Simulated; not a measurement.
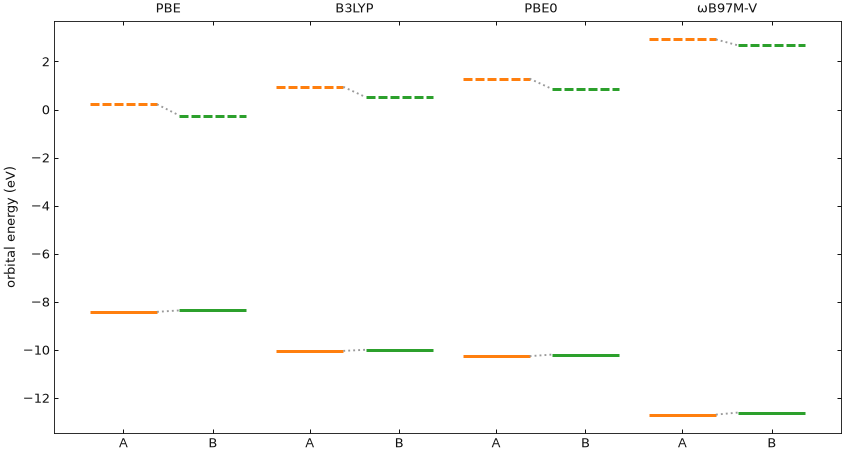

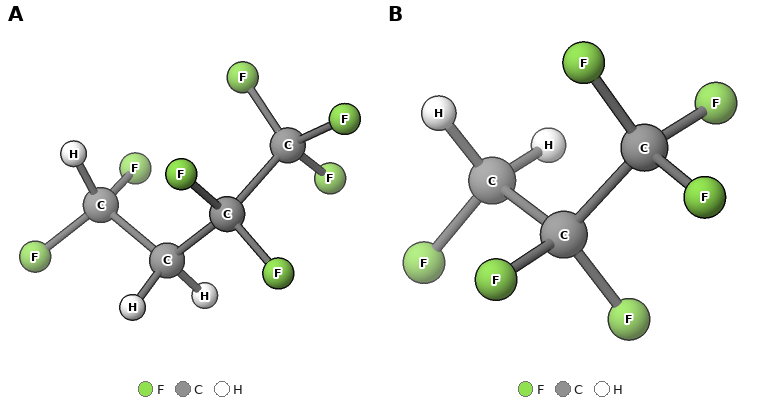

One change: A, C₄H₃F₇ (SMILES FC(F)CC(F)(F)C(F)(F)F), becomes B, C₃H₂F₆ (SMILES FCC(F)(F)C(F)(F)F). CHF₂ (bound through C) on C is replaced by F. HOMO (solid) and LUMO (dashed) computed in def2-TZVPP at PBE0-D4/def2-TZVP geometries, both minima by their frequencies, gas phase. Empty levels above zero depend strongly on the basis.

> What does the change do to HOMO and LUMO?

PBE: the HOMO rises by 0.06 eV, the LUMO falls by 0.47 eV, and the separation goes from 8.64 to 8.11 eV. B3LYP: the HOMO rises by 0.05 eV, the LUMO falls by 0.43 eV, and the separation goes from 10.99 to 10.51 eV. PBE0: the HOMO rises by 0.07 eV, the LUMO falls by 0.43 eV, and the separation goes from 11.55 to 11.05 eV. ωB97M-V: the HOMO rises by 0.09 eV, the LUMO falls by 0.25 eV, and the separation goes from 15.61 to 15.27 eV.

> Do the functionals agree on the effect?

They agree on the direction for both levels; the HOMO shift lies between 0.05 and 0.09 eV and the LUMO shift between −0.47 and −0.25 eV, while the separations themselves differ by up to 7.2 eV between functionals.

Known limits of this run: one conformer of each flexible molecule.
